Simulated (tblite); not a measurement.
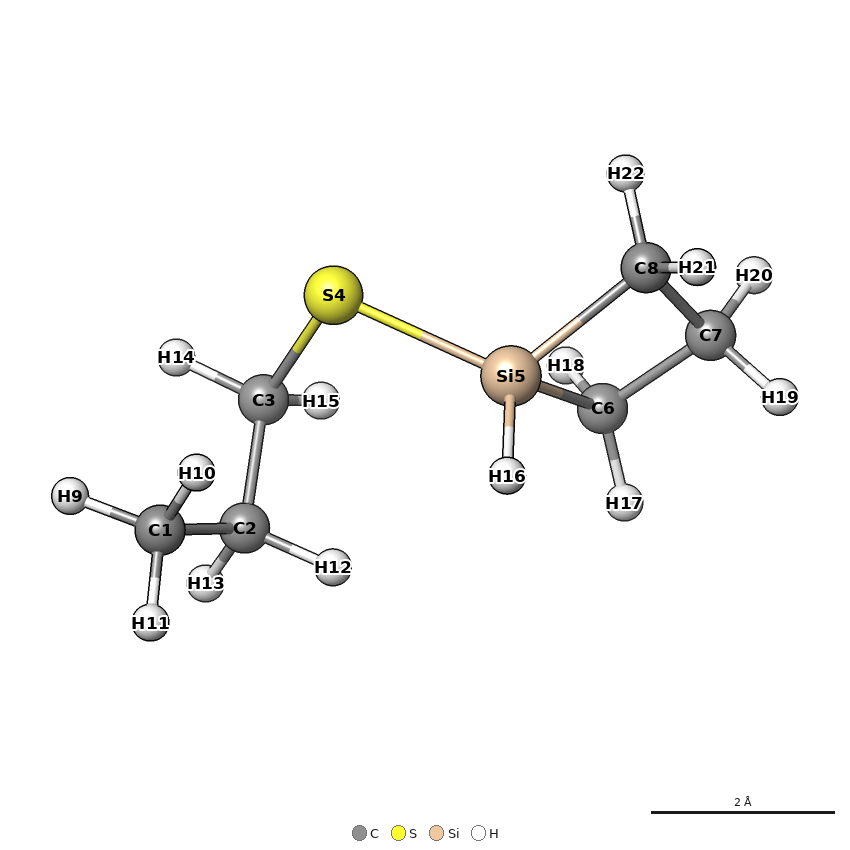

Computed geometry: GFN2-xTB optimisation. A GFN2-xTB frequency run at this geometry shows a minimum.

Which atoms are bonded, and how long are the bonds? Leave out bonds to hydrogen.

| bond | length (Å) | order |
| --- | --- | --- |
| C1–C2 | 1.522 | single |
| C2–C3 | 1.520 | single |
| C3–S4 | 1.831 | single |
| S4–Si5 | 2.146 | single |
| Si5–C6 | 1.909 | single |
| Si5–C8 | 1.902 | single |
| C6–C7 | 1.540 | single |
| C7–C8 | 1.540 | single |

Timing: the GFN2-xTB harmonic vibrations run behind this (22 atoms in its input) took 1.7 s of wall time on one thread of Intel Xeon Platinum 8488C, with a peak memory of 0.18 GiB. The host was shared with other jobs, which can slow a run.
